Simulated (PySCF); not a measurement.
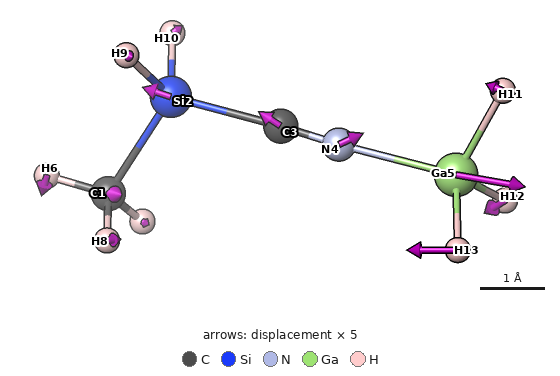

This is a relaxation of C2H8GaNSi. The starting structure is drawn; purple arrows show the displacements, magnified 5 times. The two geometries are superimposed by the best rigid fit.

A ball-and-stick model, seen at a tilt.

The start comes from UFF. Its atoms were then displaced at random by about 0.03 Å.

Level of theory: PySCF, PBE0-D3(BJ)/def2-SVP geometry optimisation, gas phase. 

### Atoms of which element are displaced furthest, and by how much?

Gallium: up to 0.24 Å, against 0.17 Å for hydrogen.

### What did the optimiser do to the structure, and how much energy did it gain?

The largest move after the best rigid fit is that of the Ga atom, 0.24 Å. By element the largest moves are Ga 0.24 Å, H 0.17 Å, Si 0.10 Å, N 0.09 Å, C 0.09 Å. Among the contacts that change: Ga–N 1.973 → 2.140 Å, C–N 1.007 → 1.155 Å, C–H 1.189 → 1.100 Å, Ga–H 1.664 → 1.579 Å. Bond angles that change, for instance: N–Ga–H 110.8° → 97.7°, N–Ga–H 109.3° → 97.4°, N–Ga–H 108.7° → 97.7°. Over 7 geometry steps the energy falls by 262.6 kJ/mol.

Run time: the PBE0-D3(BJ)/def2-SVP geometry optimisation behind this (13 atoms in its input) took 68 s (wall time) on one thread of Arm Neoverse V1, with a peak memory of 0.53 GiB. The host was shared with other jobs.
